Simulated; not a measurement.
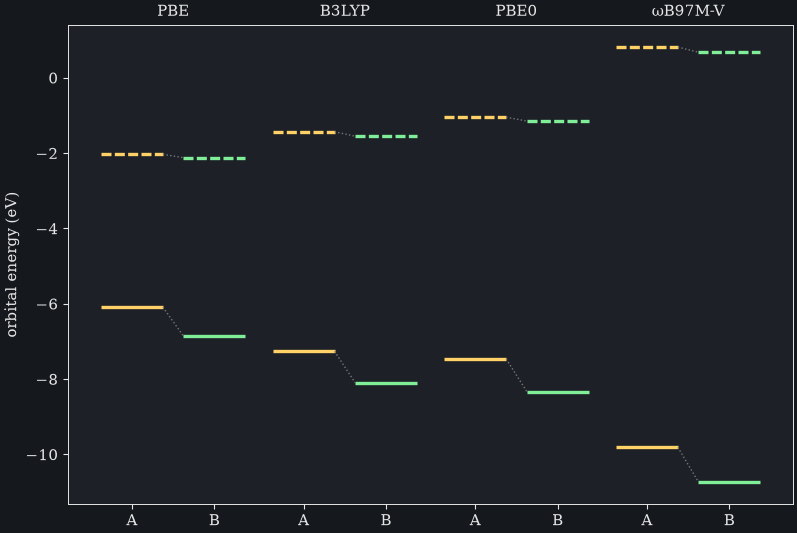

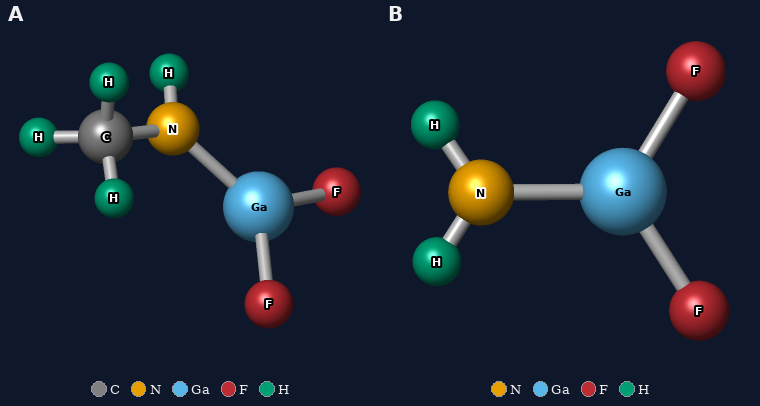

One change: A, CH₄F₂GaN (SMILES C[NH][Ga]([F])[F]), becomes B, GaNH₂F₂ (SMILES [NH2][Ga]([F])[F]). CH₃ on N is replaced by H. HOMO (solid) and LUMO (dashed) computed in def2-TZVPP at PBE0-D4/def2-TZVP geometries, both minima by their frequencies, gas phase. Empty levels above zero depend strongly on the basis.

### What does the change do to HOMO and LUMO?

PBE: the HOMO falls by 0.77 eV, the LUMO falls by 0.09 eV, and the separation goes from 4.06 to 4.74 eV. B3LYP: the HOMO falls by 0.83 eV, the LUMO falls by 0.12 eV, and the separation goes from 5.83 to 6.55 eV. PBE0: the HOMO falls by 0.87 eV, the LUMO falls by 0.10 eV, and the separation goes from 6.42 to 7.18 eV. ωB97M-V: the HOMO falls by 0.93 eV, the LUMO falls by 0.14 eV, and the separation goes from 10.63 to 11.41 eV.

### Do the functionals agree on the effect?

They agree on the direction for both levels; the HOMO shift lies between −0.93 and −0.77 eV and the LUMO shift between −0.14 and −0.09 eV, while the separations themselves differ by up to 6.7 eV between functionals.

Known limits of this run: one conformer of each flexible molecule.
